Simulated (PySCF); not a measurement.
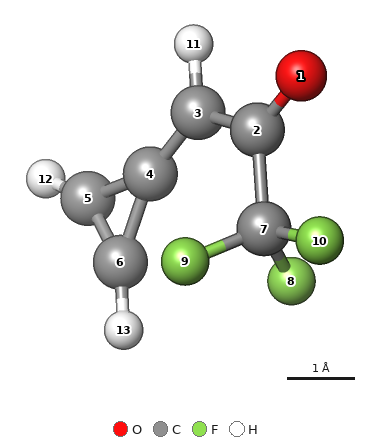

Fig. 1: The structure as given in the input (ball-and-stick view, seen at a tilt; atoms are numbered from 1 in the order of the input).

# Run report: C6H3F3O, NMR shielding calculation

The run: NMR shielding calculation of C6H3F3O, SMILES O=C(C=C1C=C1)C(F)(F)F. Method and program: GIAO mPW1PW91/pcSseg-1 NMR shielding, non-relativistic, gas phase (PySCF 2.14.0).

Some settings of this run were made unusual or wrong on purpose. The geometry comes from this level: GFN2-xTB. Figures and captions count atoms from 1; the log counts them from 0 in places.

Input file:
```
{"job": {"kind": "nmr", "xc": "mPW1PW91", "basis": "pcSseg-1", "pop": true, "grid": 0, "scf": {"max_cycle": 90}}, "charge": 0, "multiplicity": 1}
O     -2.418795     0.847754     1.412973
C     -1.412036     0.426361     0.894799
C     -0.132333     1.074977     0.875708
C      0.963627     0.581641     0.292133
C      2.349401     0.687461    -0.051407
C      1.693324    -0.402410    -0.450044
C     -1.467503    -0.953226     0.167640
F     -0.605883    -1.843506     0.701228
F     -1.137756    -0.853838    -1.136542
F     -2.676039    -1.503889     0.220787
H     -0.093477     2.029703     1.380382
H      3.251221     1.248855    -0.008803
H      1.681861    -1.339398    -0.952357
```

The first line tells a small driver script what to run in PySCF; the rest is the geometry in Å.

Hardware: 1 CPU thread, shared host.

Command:
```bash
OMP_NUM_THREADS=1 python <driver script> task.json out
```

What the program printed:
```
final grid: 12720 points
cycle   1  E = -604.5229612943  dE =  2.085e+00  |g| = 1.200e+00  |ddm| = 3.645e+00
cycle   2  E = -603.6636456426  dE =  8.593e-01  |g| = 2.444e+00  |ddm| = 3.232e+00
cycle   3  E = -604.7684565306  dE = -1.105e+00  |g| = 3.503e-01  |ddm| = 2.647e+00
cycle   4  E = -604.7885873220  dE = -2.013e-02  |g| = 1.544e-01  |ddm| = 4.163e-01
cycle   5  E = -604.7928327389  dE = -4.245e-03  |g| = 2.253e-02  |ddm| = 1.404e-01
cycle   6  E = -604.7929419066  dE = -1.092e-04  |g| = 7.368e-03  |ddm| = 2.323e-02
cycle   7  E = -604.7929532794  dE = -1.137e-05  |g| = 2.210e-03  |ddm| = 9.155e-03
cycle   8  E = -604.7929541098  dE = -8.304e-07  |g| = 8.988e-04  |ddm| = 2.417e-03
cycle   9  E = -604.7929543069  dE = -1.970e-07  |g| = 2.396e-04  |ddm| = 1.286e-03
cycle  10  E = -604.7929543199  dE = -1.308e-08  |g| = 5.731e-05  |ddm| = 2.580e-04
cycle  11  E = -604.7929543206  dE = -6.862e-10  |g| = 2.860e-05  |ddm| = 8.163e-05
converged SCF energy = -604.7929543206

GIAO shielding tensors (ppm)
atom      isotropic    diamagn.    paramagn.     s11        s22        s33       span
  0 O     -251.947     395.560    -647.507   -770.462   -345.282    359.903   1130.365
  1 C        4.646     249.464    -244.818    -95.140     23.980     85.097    180.237
  2 C       98.750     251.431    -152.681     46.755     96.151    153.344    106.589
  3 C       45.685     249.821    -204.137    -78.998      2.318    213.734    292.731
  4 C       39.798     259.859    -220.060    -76.833      2.781    193.447    270.280
  5 C       33.821     248.081    -214.261    -80.926     -6.156    188.544    269.469
  6 C       59.639     242.525    -182.886     47.417     50.595     80.905     33.488
  7 F      254.703     476.712    -222.008    168.191    250.479    345.441    177.250
  8 F      254.611     477.748    -223.136    168.142    250.343    345.349    177.207
  9 F      270.644     467.348    -196.704    190.255    281.621    340.055    149.800
 10 H       26.080      29.503      -3.422     22.549     27.641     28.051      5.502
 11 H       23.126      33.532     -10.406     21.024     24.164     24.190      3.166
 12 H       22.851      30.652      -7.801     19.392     23.037     26.124      6.732
```

Outcome:

| quantity | value |
| --- | --- |
| outcome | converged |
| total energy | −604.792954 hartree |
| HOMO | −7.30 eV |
| LUMO | −1.63 eV |
| dipole moment | 6.54 D |
| isotropic shielding, O | −251.9 ppm |
| isotropic shielding, C | 4.6 to 98.8 ppm |
| isotropic shielding, F | 254.6 to 270.6 ppm |
| isotropic shielding, H | 22.9 to 26.1 ppm |
| wall time | 23 s |
| peak memory | 0.83 GiB |

Diagnosis:

Some settings of this run were drawn to be unusual or wrong; see grid = 0. It converged; results that depend on the unusual settings are not reference values.

Hardware: one thread of Arm Neoverse V1. The machine was shared with other jobs.
